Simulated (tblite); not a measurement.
# C5H6BS2: geometry relaxation (part 1 of 2)

System: C5H6BS2, multiplicity 2, SMILES CBSc1[c]ccs1.
Method: GFN2-xTB geometry optimisation, gas phase (tblite 0.8.0).

It belongs to a series of runs on one base structure; here: H removed from aryl C.

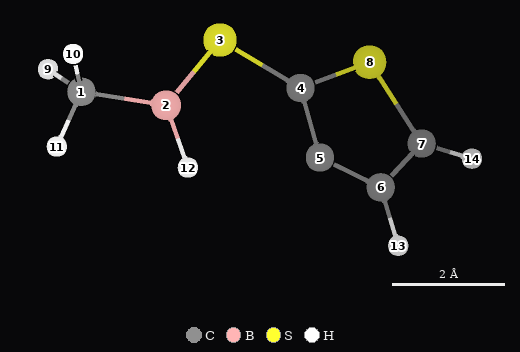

The structure as given in the input (ball-and-stick view, seen at a tilt; atoms are numbered from 1 in the order of the input). Bond lengths as drawn: B–C 1.59 Å, B–H 1.19 Å, B–S 1.88 Å, C–C 1.33 to 1.35 Å, C–H 1.08 to 1.13 Å and C–S 1.67 to 1.82 Å.

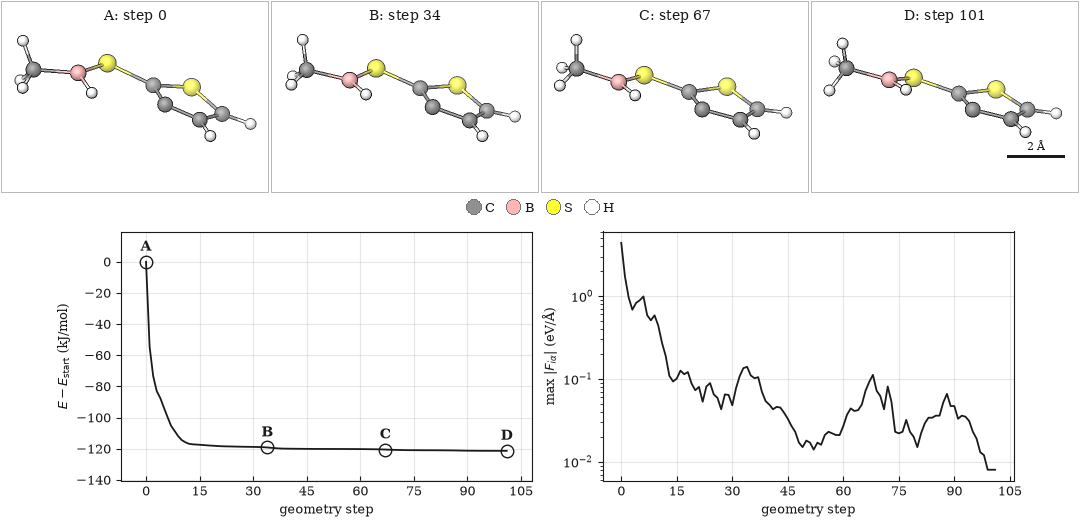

Frames of the relaxation (ball-and-stick view, seen at a tilt) above the curves, on which the letters mark them (steps are counted from 0).

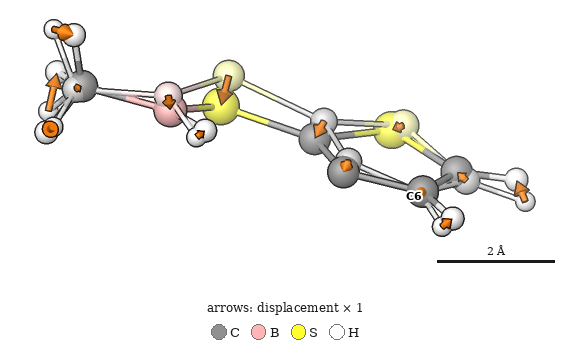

Start (faint) and end (solid) with the displacements as orange arrows, at true length (ball-and-stick view, seen at a tilt). The two geometries are laid on each other by the best rigid fit. Over 101 geometry steps the energy falls by 121.3 kJ/mol. The largest force component goes from 4.4 to 0.008 eV/Å. H9 moves most after the best rigid fit: 0.69 Å. Largest moves by element: H 0.69 Å, S 0.55 Å, C 0.36 Å, B 0.27 Å. Among the contacts that change: B2–S3 1.881 → 1.772 Å, C4–S8 1.673 → 1.781 Å, S3–C4 1.816 → 1.755 Å, C5–C6 1.339 → 1.399 Å. Among the angles that change: S8–C7–H14 133.6° → 119.0°, S3–C4–S8 133.4° → 119.1°, C6–C7–S8 99.6° → 112.9°. (Atoms are counted from 1 in the order of the input.)

The input that produced these results follows, with the program's output.

### The input
```
{"job": {"kind": "relax", "xc": "GFN2-xTB", "basis": "xTB"}, "charge": 0, "multiplicity": 2}
C      3.418400     0.090700     0.434700
B      1.849400     0.208800     0.671900
S      0.734900    -1.299000     0.827400
C     -0.983500    -0.813700     0.497900
C     -1.406000     0.412300     0.218200
C     -2.703100     0.656500    -0.009800
C     -3.557100    -0.386000     0.078900
S     -2.430700    -1.652500     0.481200
H      3.690500    -0.745500    -0.269700
H      4.001600    -0.054000     1.358900
H      3.756300     1.035700    -0.046000
H      1.336000     1.225400     0.327100
H     -3.083000     1.680500    -0.245800
H     -4.624400    -0.359800    -0.067200
```

The first line tells a small driver script what to run in tblite; the rest is the geometry in Å.

Command:
```bash
OMP_NUM_THREADS=1 python <driver script> task.json out
```

### Log
```
step      E/eV     max force
  0    -580.45865    5.050
  1    -581.02305    1.897
  2    -581.21882    1.118
  3    -581.31933    0.761
  4    -581.36546    1.024
  5    -581.42911    1.095
  6    -581.48998    1.020
  7    -581.54943    0.698
  8    -581.58352    0.644
  9    -581.61874    0.680
 10    -581.64447    0.472
 11    -581.65927    0.321
 12    -581.66918    0.240
 13    -581.67268    0.126
 14    -581.67434    0.135
 15    -581.67584    0.108
 16    -581.67765    0.130
 17    -581.67949    0.117
 18    -581.68108    0.139
 19    -581.68258    0.128
 20    -581.68415    0.097
 21    -581.68546    0.097
 22    -581.68628    0.062
 23    -581.68680    0.084
 24    -581.68730    0.089
 25    -581.68789    0.065
 26    -581.68848    0.060
 27    -581.68896    0.051
 28    -581.68933    0.069
 29    -581.68967    0.071
 30    -581.69003    0.063
 31    -581.69049    0.077
 32    -581.69118    0.121
 33    -581.69228    0.170
 34    -581.69392    0.186
 35    -581.69600    0.143
 36    -581.69807    0.106
 37    -581.69982    0.107
 38    -581.70105    0.088
 39    -581.70161    0.059
 40    -581.70190    0.053
 41    -581.70218    0.044
 42    -581.70248    0.049
 43    -581.70274    0.047
 44    -581.70295    0.041
 45    -581.70314    0.035
 46    -581.70332    0.034
 47    -581.70348    0.032
 48    -581.70357    0.024
 49    -581.70364    0.019
 50    -581.70370    0.018
 51    -581.70377    0.019
 52    -581.70383    0.017
 53    -581.70388    0.017
 54    -581.70392    0.017
 55    -581.70399    0.023
 56    -581.70409    0.030
 57    -581.70421    0.028
 58    -581.70431    0.028
 59    -581.70441    0.024
 60    -581.70456    0.033
 61    -581.70479    0.042
 62    -581.70510    0.051
 63    -581.70541    0.045
 64    -581.70570    0.050
 65    -581.70609    0.065
 66    -581.70677    0.082
 67    -581.70763    0.109
 68    -581.70867    0.125
 69    -581.70941    0.092
 70    -581.71000    0.081
 71    -581.71042    0.058
 72    -581.71107    0.111
 73    -581.71158    0.074
 74    -581.71178    0.028
 75    -581.71184    0.024
 76    -581.71196    0.031
 77    -581.71216    0.044
 78    -581.71229    0.027
 79    -581.71235    0.023
 80    -581.71239    0.020
 81    -581.71247    0.033
 82    -581.71261    0.043
 83    -581.71279    0.042
 84    -581.71300    0.035
 85    -581.71322    0.038
 86    -581.71349    0.040
 87    -581.71387    0.067
 88    -581.71432    0.073
 89    -581.71486    0.051
 90    -581.71522    0.047
 91    -581.71541    0.034
 92    -581.71559    0.041
 93    -581.71578    0.039
 94    -581.71592    0.036
 95    -581.71600    0.024
 96    -581.71605    0.023
 97    -581.71609    0.016
 98    -581.71611    0.016
 99    -581.71613    0.011
100    -581.71615    0.010
101    -581.71616    0.009
```

### Trajectory as extended XYZ (Å, eV, eV/Å), 34 of the 102 frames kept, from step=0 to step=101
```
14
Properties=species:S:1:pos:R:3:forces:R:3 step=0 energy=-580.45865
C     3.4184    0.0907    0.4347    0.0640  -0.1760  -0.3570
B     1.8494    0.2088    0.6719   -0.9510  -0.6300  -1.0540
S     0.7349   -1.2990    0.8274    0.0940   0.6150  -0.0620
C    -0.9835   -0.8137    0.4979    1.9420   1.2120   0.1540
C    -1.4060    0.4123    0.2182    2.3180   1.5790  -0.0340
C    -2.7031    0.6565   -0.0098   -2.6590   3.8540  -1.0430
C    -3.5571   -0.3860    0.0789    1.3720  -0.2530   0.2380
S    -2.4307   -1.6525    0.4812   -2.4230  -4.4010   0.5170
H     3.6905   -0.7455   -0.2697   -0.2970   0.7190   0.8180
H     4.0016   -0.0540    1.3589   -0.2090   0.0150  -0.4480
H     3.7563    1.0357   -0.0460   -0.0370  -0.6870   0.4260
H     1.3360    1.2254    0.3271   -0.0950  -0.4050   0.4940
H    -3.0830    1.6805   -0.2458    0.4470  -0.8080   0.1730
H    -4.6244   -0.3598   -0.0672    0.4350  -0.6330   0.1770
14
Properties=species:S:1:pos:R:3:forces:R:3 step=3 energy=-581.31933
C     3.3994    0.0860    0.4316   -0.3820  -0.0270   0.0890
B     1.8115    0.1714    0.6103   -0.0530  -0.1060  -0.4830
S     0.7416   -1.2709    0.8237   -0.3200   0.0400  -0.1070
C    -0.9465   -0.7409    0.4978    0.0950  -0.2040   0.1470
C    -1.3695    0.4678    0.2098   -0.1100   0.3120  -0.0790
C    -2.7221    0.7291   -0.0236   -0.2000  -0.1300   0.0140
C    -3.4954   -0.3895    0.0884    0.6850   0.0600   0.0890
S    -2.5021   -1.7958    0.4982    0.3280   0.6710  -0.0940
H     3.6791   -0.7224   -0.2374   -0.0180  -0.1800   0.0030
H     3.9879   -0.0545    1.3381   -0.2140  -0.0540   0.0590
H     3.7569    1.0069   -0.0271   -0.0070  -0.0070   0.0660
H     1.3238    1.2066    0.3544   -0.2840  -0.0950   0.1980
H    -3.0907    1.7067   -0.2536   -0.1330   0.1420  -0.0630
H    -4.5747   -0.4009   -0.0529    0.6120  -0.4230   0.1620
14
Properties=species:S:1:pos:R:3:forces:R:3 step=6 energy=-581.48998
C     3.3541    0.0759    0.4326    0.2660  -0.1190  -0.2450
B     1.7801    0.1446    0.5232   -0.1630   0.1160   0.2470
S     0.7070   -1.2635    0.8072    0.0770  -0.2960  -0.1040
C    -0.9415   -0.7033    0.5075   -0.2490   0.1360  -0.0810
C    -1.3650    0.5124    0.2012    0.3100   0.1060   0.0810
C    -2.7171    0.7623   -0.0265    0.1870   0.2940  -0.0470
C    -3.4124   -0.3940    0.1018   -0.2570   0.2200  -0.0790
S    -2.4620   -1.7688    0.4975    0.9910   0.2020   0.1290
H     3.6694   -0.7360   -0.2203   -0.0220  -0.1540  -0.0520
H     3.9433   -0.0634    1.3398   -0.4210  -0.0800   0.1910
H     3.7518    0.9912   -0.0085   -0.1340   0.0140  -0.0120
H     1.2745    1.1873    0.3915   -0.2690   0.0600  -0.0770
H    -3.1160    1.7366   -0.2660   -0.0260  -0.2560   0.0390
H    -4.4669   -0.4818   -0.0231   -0.2910  -0.2420   0.0110
14
Properties=species:S:1:pos:R:3:forces:R:3 step=9 energy=-581.61874
C     3.3343    0.0569    0.4125   -0.2180  -0.0070   0.0200
B     1.7459    0.1365    0.4914    0.0990   0.0170   0.3110
S     0.6920   -1.2855    0.7794    0.2320   0.0570  -0.1440
C    -0.9399   -0.6633    0.5087    0.5860   0.3400  -0.0600
C    -1.3352    0.5720    0.2007    0.0940   0.2560   0.0160
C    -2.6934    0.7962   -0.0292   -0.0280  -0.2710   0.0550
C    -3.3699   -0.3787    0.1053    0.0630  -0.1480   0.0310
S    -2.3407   -1.7183    0.5078   -0.2960  -0.0740   0.0170
H     3.6621   -0.7667   -0.2176    0.0130  -0.0370  -0.0510
H     3.8589   -0.0799    1.3622   -0.3460  -0.0620   0.0210
H     3.7350    0.9823    0.0007   -0.0220  -0.0620  -0.0870
H     1.2076    1.1762    0.4087   -0.0790  -0.0840  -0.1020
H    -3.1398    1.7394   -0.2729    0.0030   0.0400  -0.0090
H    -4.4176   -0.5676    0.0002   -0.1010   0.0360  -0.0180
14
Properties=species:S:1:pos:R:3:forces:R:3 step=12 energy=-581.66918
C     3.3100    0.0468    0.4020   -0.0170   0.0250   0.0220
B     1.7384    0.1389    0.5103    0.0260   0.0760  -0.0690
S     0.7122   -1.2913    0.7514    0.0360   0.0690  -0.0500
C    -0.8903   -0.6110    0.5002   -0.0010  -0.0300  -0.0360
C    -1.3132    0.6176    0.2037   -0.1500  -0.1280   0.0000
C    -2.6847    0.7947   -0.0263   -0.0940  -0.0150   0.0190
C    -3.3529   -0.3863    0.1088    0.0570  -0.0370   0.0240
S    -2.3009   -1.7015    0.5167    0.0380   0.0940   0.0060
H     3.6570   -0.7815   -0.2191   -0.0990   0.0600   0.0630
H     3.7819   -0.0946    1.3756   -0.0890  -0.0320   0.0160
H     3.7238    0.9693   -0.0041    0.0200  -0.0790  -0.0190
H     1.1699    1.1616    0.4049    0.0270  -0.0480  -0.0060
H    -3.1469    1.7356   -0.2746    0.0550  -0.1010   0.0330
H    -4.4051   -0.5987    0.0082    0.1900   0.1470  -0.0020
14
Properties=species:S:1:pos:R:3:forces:R:3 step=15 energy=-581.67584
C     3.3037    0.0475    0.4031    0.0040   0.0150   0.0170
B     1.7378    0.1437    0.5036   -0.0210   0.0240  -0.0420
S     0.7171   -1.2864    0.7424    0.0120   0.0030  -0.0370
C    -0.8843   -0.6065    0.4963   -0.0230  -0.0450  -0.0170
C    -1.3190    0.6176    0.2034    0.0800   0.0190  -0.0040
C    -2.6879    0.7939   -0.0238    0.0600  -0.0090   0.0220
C    -3.3430   -0.3901    0.1120    0.0130  -0.0160   0.0230
S    -2.2901   -1.6962    0.5196    0.0280  -0.1010   0.0280
H     3.6472   -0.7809   -0.2140   -0.0550  -0.0420   0.0090
H     3.7626   -0.0996    1.3803   -0.0330  -0.0110   0.0490
H     3.7254    0.9618   -0.0060    0.0600   0.0120  -0.0060
H     1.1647    1.1580    0.4045   -0.0120   0.0840  -0.0280
H    -3.1461    1.7306   -0.2731   -0.0370   0.0300   0.0000
H    -4.3888   -0.5939    0.0096   -0.0770   0.0370  -0.0130
14
Properties=species:S:1:pos:R:3:forces:R:3 step=18 energy=-581.68108
C     3.3008    0.0517    0.4070   -0.0310  -0.0120  -0.0120
B     1.7356    0.1566    0.4929   -0.0320   0.0460  -0.0160
S     0.7260   -1.2805    0.7274   -0.0120  -0.0240  -0.0300
C    -0.8821   -0.6134    0.4887    0.0550  -0.0020   0.0100
C    -1.3140    0.6142    0.2027    0.0640  -0.0090  -0.0040
C    -2.6833    0.7900   -0.0175    0.0310  -0.0280  -0.0040
C    -3.3362   -0.3965    0.1189   -0.0130   0.0180   0.0150
S    -2.2799   -1.7074    0.5263   -0.1210   0.0530  -0.0420
H     3.6270   -0.7857   -0.2067    0.0050  -0.0510   0.0190
H     3.7407   -0.1057    1.3925    0.0020   0.0300  -0.0200
H     3.7391    0.9557   -0.0090    0.0580  -0.0080   0.0620
H     1.1617    1.1706    0.3965   -0.0180   0.0810  -0.0360
H    -3.1483    1.7252   -0.2694    0.0060  -0.0330   0.0260
H    -4.3877   -0.5754    0.0076    0.0040  -0.0600   0.0320
14
Properties=species:S:1:pos:R:3:forces:R:3 step=21 energy=-581.68546
C     3.2939    0.0531    0.4081   -0.0040  -0.0070  -0.0110
B     1.7276    0.1737    0.4795    0.0070   0.0240   0.0040
S     0.7328   -1.2786    0.7093    0.0440   0.0320  -0.0240
C    -0.8757   -0.6194    0.4836   -0.0390  -0.0190  -0.0020
C    -1.3017    0.6108    0.2010   -0.0800  -0.0520  -0.0150
C    -2.6732    0.7856   -0.0131   -0.0250   0.0420  -0.0150
C    -3.3322   -0.3969    0.1264   -0.0350   0.0450  -0.0160
S    -2.2829   -1.7106    0.5267    0.0280   0.0310  -0.0190
H     3.6100   -0.7972   -0.1963    0.0120   0.0200   0.0410
H     3.7204   -0.1066    1.4000   -0.0170   0.0160  -0.0310
H     3.7591    0.9481   -0.0015    0.0060  -0.0490   0.0400
H     1.1553    1.1926    0.3847    0.0120  -0.0210  -0.0270
H    -3.1492    1.7166   -0.2623    0.0590  -0.0140   0.0270
H    -4.3849   -0.5716    0.0118    0.0330  -0.0470   0.0460
14
Properties=species:S:1:pos:R:3:forces:R:3 step=24 energy=-581.68730
C     3.2894    0.0529    0.4082    0.0150   0.0040   0.0190
B     1.7250    0.1825    0.4729    0.0180  -0.0050  -0.0010
S     0.7385   -1.2745    0.6986   -0.0120   0.0110  -0.0140
C    -0.8756   -0.6233    0.4814    0.0050   0.0020  -0.0160
C    -1.3024    0.6063    0.1983    0.0100   0.0170  -0.0130
C    -2.6717    0.7865   -0.0124   -0.0220  -0.0160   0.0060
C    -3.3314   -0.3943    0.1286    0.0020  -0.0350   0.0030
S    -2.2820   -1.7090    0.5245    0.0040  -0.0380  -0.0050
H     3.6047   -0.8015   -0.1881    0.0160  -0.0120   0.0000
H     3.7094   -0.1057    1.4013   -0.0110  -0.0090   0.0420
H     3.7686    0.9409    0.0054    0.0110   0.0170  -0.0210
H     1.1527    1.1999    0.3770    0.0050   0.0000  -0.0260
H    -3.1448    1.7161   -0.2574    0.0080   0.0890  -0.0040
H    -4.3810   -0.5775    0.0195   -0.0490  -0.0240   0.0290
14
Properties=species:S:1:pos:R:3:forces:R:3 step=28 energy=-581.68933
C     3.2902    0.0538    0.4127    0.0180  -0.0010   0.0120
B     1.7264    0.1932    0.4650   -0.0020  -0.0190  -0.0310
S     0.7435   -1.2676    0.6824   -0.0200  -0.0160   0.0010
C    -0.8753   -0.6270    0.4730   -0.0030   0.0270  -0.0340
C    -1.3052    0.6018    0.1918   -0.0180   0.0150  -0.0100
C    -2.6762    0.7859   -0.0105   -0.0060  -0.0020   0.0050
C    -3.3347   -0.3974    0.1317   -0.0140   0.0110   0.0090
S    -2.2812   -1.7145    0.5198   -0.0050   0.0280  -0.0160
H     3.6023   -0.8078   -0.1765    0.0170   0.0090   0.0170
H     3.6942   -0.1060    1.4127    0.0090   0.0040   0.0190
H     3.7832    0.9347    0.0094    0.0000   0.0000   0.0020
H     1.1530    1.2092    0.3597    0.0170  -0.0030  -0.0140
H    -3.1344    1.7285   -0.2496   -0.0090  -0.0650   0.0210
H    -4.3864   -0.5872    0.0364    0.0160   0.0120   0.0180
14
Properties=species:S:1:pos:R:3:forces:R:3 step=31 energy=-581.69049
C     3.2942    0.0539    0.4178   -0.0290  -0.0080  -0.0020
B     1.7276    0.1929    0.4557    0.0110  -0.0110   0.0050
S     0.7404   -1.2673    0.6755    0.0320   0.0250  -0.0160
C    -0.8757   -0.6237    0.4627   -0.0120  -0.0200  -0.0150
C    -1.3084    0.6044    0.1864    0.0080  -0.0020  -0.0070
C    -2.6802    0.7845   -0.0087    0.0060   0.0170   0.0030
C    -3.3379   -0.3981    0.1349   -0.0020   0.0120   0.0130
S    -2.2816   -1.7131    0.5140    0.0380  -0.0080  -0.0010
H     3.6068   -0.8097   -0.1686    0.0290   0.0100   0.0300
H     3.6900   -0.1052    1.4225   -0.0010   0.0240  -0.0330
H     3.7893    0.9333    0.0111   -0.0100  -0.0260   0.0390
H     1.1567    1.2116    0.3487    0.0270  -0.0400  -0.0200
H    -3.1331    1.7280   -0.2433   -0.0770   0.0030   0.0010
H    -4.3886   -0.5918    0.0489   -0.0220   0.0240   0.0040
14
Properties=species:S:1:pos:R:3:forces:R:3 step=34 energy=-581.69392
C     3.2985    0.0525    0.4350    0.0050  -0.0260  -0.0190
B     1.7337    0.1950    0.4226    0.0290   0.0110   0.0620
S     0.7415   -1.2586    0.6402    0.0120  -0.0230  -0.0410
C    -0.8754   -0.6186    0.4213    0.0500  -0.0240   0.0360
C    -1.3164    0.6107    0.1651    0.0270  -0.0210  -0.0170
C    -2.6918    0.7831    0.0003   -0.0240   0.0130   0.0020
C    -3.3469   -0.3993    0.1523    0.0600  -0.0380   0.0220
S    -2.2731   -1.7115    0.4947   -0.0270  -0.0570   0.0090
H     3.6245   -0.8174   -0.1300    0.0480  -0.0790  -0.0110
H     3.6662   -0.0971    1.4510   -0.0080   0.0330  -0.0050
H     3.8130    0.9188    0.0288   -0.0070   0.0450   0.0370
H     1.1741    1.2151    0.3010   -0.0190   0.0100  -0.0410
H    -3.1498    1.7240   -0.2187   -0.1400   0.1210  -0.0220
H    -4.3989   -0.5972    0.0941   -0.0060   0.0340  -0.0100
14
Properties=species:S:1:pos:R:3:forces:R:3 step=37 energy=-581.69982
C     3.3081    0.0453    0.4619    0.0890  -0.0210  -0.0160
B     1.7490    0.2012    0.3725    0.0160   0.0120   0.0320
S     0.7484   -1.2469    0.5691   -0.0230  -0.0530  -0.0580
C    -0.8704   -0.6116    0.3518   -0.0320   0.0260   0.0600
C    -1.3300    0.6170    0.1242   -0.0680  -0.0160  -0.0250
C    -2.7149    0.7857    0.0167   -0.0360   0.0230  -0.0060
C    -3.3558   -0.4038    0.1869    0.0230   0.0180  -0.0100
S    -2.2608   -1.7163    0.4624   -0.0520   0.0110   0.0170
H     3.6623   -0.8415   -0.0596    0.0140  -0.0570  -0.0030
H     3.6211   -0.0764    1.4990   -0.0110   0.0080   0.0350
H     3.8539    0.8975    0.0681   -0.0130   0.0650  -0.0110
H     1.2035    1.2219    0.2082   -0.0280   0.0220  -0.0240
H    -3.2017    1.7249   -0.1756    0.0160  -0.0470   0.0270
H    -4.4132   -0.5976    0.1723    0.1050   0.0090  -0.0170
14
Properties=species:S:1:pos:R:3:forces:R:3 step=40 energy=-581.70190
C     3.3158    0.0419    0.4649   -0.0140   0.0100   0.0100
B     1.7537    0.1993    0.3683    0.0060  -0.0120  -0.0120
S     0.7462   -1.2491    0.5536   -0.0040   0.0200  -0.0490
C    -0.8728   -0.6076    0.3469   -0.0210   0.0030   0.0260
C    -1.3367    0.6186    0.1153    0.0120   0.0090  -0.0010
C    -2.7217    0.7887    0.0183    0.0200  -0.0080   0.0000
C    -3.3548   -0.4031    0.1914   -0.0120   0.0020  -0.0070
S    -2.2619   -1.7157    0.4588   -0.0010   0.0100   0.0280
H     3.6743   -0.8494   -0.0492    0.0080   0.0220   0.0230
H     3.6161   -0.0712    1.5078    0.0040   0.0000  -0.0050
H     3.8563    0.9005    0.0741   -0.0020  -0.0110  -0.0120
H     1.2069    1.2203    0.1927    0.0140  -0.0250   0.0050
H    -3.2135    1.7250   -0.1679    0.0100  -0.0100   0.0140
H    -4.4086   -0.5987    0.1830   -0.0190  -0.0090  -0.0210
```

Time and hardware: the GFN2-xTB geometry optimisation behind this (14 atoms in its input) needed 0.56 s (wall time) on one thread of Arm Neoverse V2, with a peak memory of 0.18 GiB. The host was shared, so the time is rough.
